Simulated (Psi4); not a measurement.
# H2IIn (SMILES [InH2][I]) at SCS-OMP2/LANL2DZ (core potential, Cartesian functions)

Aim: the energy change on altering one bond length of H2IIn at SCS-OMP2/LANL2DZ (core potential, Cartesian functions), from 2 runs. 

The results are computed with Psi4 1.11.

## 1. The structure to begin with

H2IIn has 4 atoms, charge 0, and is taken as a singlet. SMILES: `[InH2][I]`. The shape is that of a PBE0-D4/def2-TZVP optimisation.

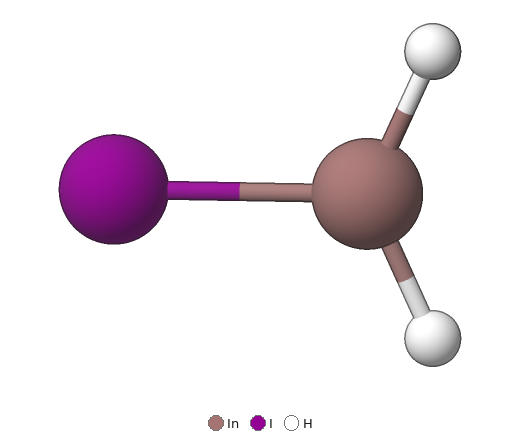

Viewed from a chosen angle; indium brown, iodine purple, hydrogen white.

## 2. Energy and gradient at SCS-OMP2/LANL2DZ (core potential, Cartesian functions)

job.in reads:

```
memory 1.6 GB

molecule m {
  0 1
  In    -0.303200    -0.035200    -0.104300
  I      2.209100     0.256500     0.760400
  H     -1.007200    -1.535500     0.310400
  H     -0.898700     1.314200    -0.966500
}

set basis LANL2DZ
set mp2_type conv
set scf_type pk

gradient("scs-omp2")
```

Started as:

```sh
$ psi4 -i job.in -o job.out -n 1
```

job.out:

```text
Psi4 1.11 release

         ----------------------------------------------------------
                                   FINDIF
         ----------------------------------------------------------

  Using finite-differences of energies to determine gradients.
    Generating geometries for use with 3-point formula.
    Displacement size will be 5.00e-03.
    Number of atoms is 4.
    Number of symmetric SALCs is 6.
    Translations projected? 1. Rotations projected? 1.
    Number of geometries (including reference) is 13.
 13 displacements needed ...

  //>>>>>>>>>>>>>>>>>>>>>>>>>>>>>>>>>>>//
  //    FiniteDifference Computations  //
  //<<<<<<<<<<<<<<<<<<<<<<<<<<<<<<<<<<<//

    -----------------------------------------------------------------------
                               Psi4 1.11 release

    h
    h
    h

[... 609 lines left out ...]
  DIE_IF_NOT_CONVERGED          => (empty)
[... 636 lines left out ...]
   @RHF iter   6:   -14.13188299506927   -1.28448e-07   1.51091e-06 DIIS
[... 610 lines left out ...]
	MP2 Total Energy (a.u.)            :   -14.18195966149226
[... 529 lines left out ...]
 Dipole Y            :         -0.2981151            0.1445569           -0.1535582
[... 689 lines left out ...]
   @RHF iter   2:   -14.12993587032784   -3.85720e-02   1.87163e-03 DIIS/ADIIS
[... 609 lines left out ...]
	SOS-MP2 Total Energy (a.u.)        :   -14.18988718956623
[... 516 lines left out ...]
    One-Electron Energy =                 -38.6025938152332415
[... 655 lines left out ...]
	OMP2 Total Energy (a.u.)           :   -14.18283140497508
[... 2 lines left out ...]
	total time  =          1 seconds =       0.02 minutes

    Psi4 run time: 0:00:01.11

  //>>>>>>>>>>>>>>>>>>>>>>>>>>>>>>>>>>>//
  //      FiniteDifference Results     //
  //<<<<<<<<<<<<<<<<<<<<<<<<<<<<<<<<<<<//

  Computing gradient from energies.
    Using 3-point formula.
    Energy without displacement:  -14.1881836931
    Check energies below for precision!
    Forces are for mass-weighted, symmetry-adapted cartesians [a0].

     Coord      Energy(-1)        Energy(+1)            Force
        0    -14.1881878468    -14.1881794781      0.0008368642
        1    -14.1881831162    -14.1881830208      0.0000095451
        2    -14.1881838530    -14.1881831222      0.0000730757
        3    -14.1881598732    -14.1882067588     -0.0046885546
        4    -14.1881830392    -14.1881824601      0.0000579060
        5    -14.1882049907    -14.1881596267      0.0045364050
         -------------------------------------------------------------

    Psi4 run time: 0:00:16.36

[set-up sections that repeat, and orbital energies of the middle runs, are left out above]
```

It took 17 s on 1 thread of AMD EPYC 9R45 (Zen 5), shared host; peak memory 0.19 GiB.

## 3. The distorted shape, same level

h2iin.json reads:

```json
{
  "schema_name": "qcschema_input",
  "schema_version": 1,
  "molecule": {
    "schema_name": "qcschema_molecule",
    "schema_version": 2,
    "symbols": ["In", "I", "H", "H"],
    "geometry": [1.11504046, -3.89152813, 2.24689381, 5.8625994, -3.34029502, 3.88093999, -0.21532673, -6.72668423, 3.03056323, -1.69829687, 2.48347807, -1.8264203],
    "molecular_charge": 0,
    "molecular_multiplicity": 1
  },
  "driver": "gradient",
  "model": {
    "method": "scs-omp2",
    "basis": "LANL2DZ"
  },
  "keywords": {
    "mp2_type": "conv",
    "scf_type": "pk"
  }
}
```

Started as:

```sh
$ psi4 --qcschema h2iin.json -n 1 --memory 1600MB
```

stdout:

```text
Psi4 1.11 release

         ----------------------------------------------------------
                                   FINDIF
         ----------------------------------------------------------

  Using finite-differences of energies to determine gradients.
    Generating geometries for use with 3-point formula.
    Displacement size will be 5.00e-03.
    Number of atoms is 4.
    Number of symmetric SALCs is 6.
    Translations projected? 1. Rotations projected? 1.
    Number of geometries (including reference) is 13.
 13 displacements needed ...

  //>>>>>>>>>>>>>>>>>>>>>>>>>>>>>>>>>>>//
  //    FiniteDifference Computations  //
  //<<<<<<<<<<<<<<<<<<<<<<<<<<<<<<<<<<<//

    -----------------------------------------------------------------------
                               Psi4 1.11 release

    h
    h
    h

[... 537 lines left out ...]
    Nuclear Repulsion Energy =              7.1812831231616814
[... 658 lines left out ...]
	SOS-OMP2 Total Energy (a.u.)       :   -14.05517315870113
[... 609 lines left out ...]
  PCG_CONVERGENCE               => (empty)
[... 577 lines left out ...]
   @RHF iter  11:   -13.92175408552152   -6.56186e-12   1.49140e-08 DIIS
[... 569 lines left out ...]
   @RHF iter   5:   -13.92171024013681   -6.64343e-04   1.93866e-04 DIIS/ADIIS
[... 612 lines left out ...]
	SCSN-MP2 Total Energy (a.u.)       :   -13.93398748544595
[... 519 lines left out ...]
    Nuclear Repulsion Energy =              7.1830547835254510
[... 658 lines left out ...]
	OMP2 Total Energy (a.u.)           :   -14.03876845644659
[... 2 lines left out ...]
	total time  =          2 seconds =       0.03 minutes

    Psi4 run time: 0:00:02.30

  //>>>>>>>>>>>>>>>>>>>>>>>>>>>>>>>>>>>//
  //      FiniteDifference Results     //
  //<<<<<<<<<<<<<<<<<<<<<<<<<<<<<<<<<<<//

  Computing gradient from energies.
    Using 3-point formula.
    Energy without displacement:  -14.0577644360
    Check energies below for precision!
    Forces are for mass-weighted, symmetry-adapted cartesians [a0].

     Coord      Energy(-1)        Energy(+1)            Force
        0    -14.0577701892    -14.0577586337      0.0011555431
        1    -14.0577504089    -14.0577781609     -0.0027751968
        2    -14.0577696594    -14.0577593501      0.0010309343
        3    -14.0577280126    -14.0578007522     -0.0072739541
        4    -14.0577265187    -14.0578010374     -0.0074518768
        5    -14.0576878655    -14.0578404483     -0.0152582768
         -------------------------------------------------------------

    Psi4 run time: 0:00:28.32

[set-up sections that repeat, and orbital energies of the middle runs, are left out above]
```

The result, in JSON:

```text
{
 "driver": "gradient",
 "model": {
  "method": "scs-omp2",
  "basis": "LANL2DZ"
 },
 "success": true,
 "return_result": [0.008496249679828784, -0.005691980413324989, 0.006012736756098693, -0.018635678192396192, -0.0023524262155996453, -0.0063258194029210835, 0.007221208368920532, 0.01460429087443144, -0.003888371156401835, 0.0029182201436466952, -0.006559884245506912, 0.004201453803224223],
 "properties": {
  "calcinfo_nbasis": 20,
  "calcinfo_nmo": 20,
  "calcinfo_nalpha": 6,
  "calcinfo_nbeta": 6,
  "calcinfo_natom": 4,
  "nuclear_repulsion_energy": 547.8201644924962,
  "return_energy": -14.057764436044824,
  "return_gradient": [0.008496249679828784, -0.005691980413324989, 0.006012736756098693, -0.018635678192396192, -0.0023524262155996453, -0.0063258194029210835, 0.007221208368920532, 0.01460429087443144, -0.003888371156401835, 0.0029182201436466952, -0.006559884245506912, 0.004201453803224223],
  "mp2_same_spin_correlation_energy": -0.00699427173937423,
  "mp2_opposite_spin_correlation_energy": -0.10147945632977273,
  "mp2_singles_energy": 0.0,
  "mp2_doubles_energy": -0.10847372806914696,
  "mp2_correlation_energy": -0.1084737280691428,
  "mp2_total_energy": -14.030243089966103
 }
}
```

It took 29 s on 1 thread of AMD EPYC 9R45 (Zen 5), shared host; peak memory 0.19 GiB.

## 4. What came out

At SCS-OMP2/LANL2DZ (core potential, Cartesian functions):

| quantity | value |
| --- | --- |
| first shape: total energy | -14.18818 Eh |
| first shape: correlation energy | -56.3 mEh |
| first shape: largest force on an atom | 0.671 eV/Å |
| distorted shape: total energy | -14.05776 Eh |
| distorted shape: correlation energy | -136.0 mEh |
| distorted shape: largest force on an atom | 1.019 eV/Å |
| energy change with the In1–H4 bond stretched from 1.708 to 4.271 Å | 3.549 eV |

One bond (distorted shape) is far stretched, which a spin-restricted single reference describes badly; perturbation theory on it can break down and give far too much correlation. With the In1–H4 bond stretched from 1.708 to 4.271 Å the energy rises by 3.55 eV (342 kJ/mol). The first shape isn't relaxed at this level, so the change isn't measured from a minimum. A restricted reference can't describe the breaking bond well at this length. The largest force (first shape) is 0.67 eV/Å: the shape isn't a stationary point for this species at this level.
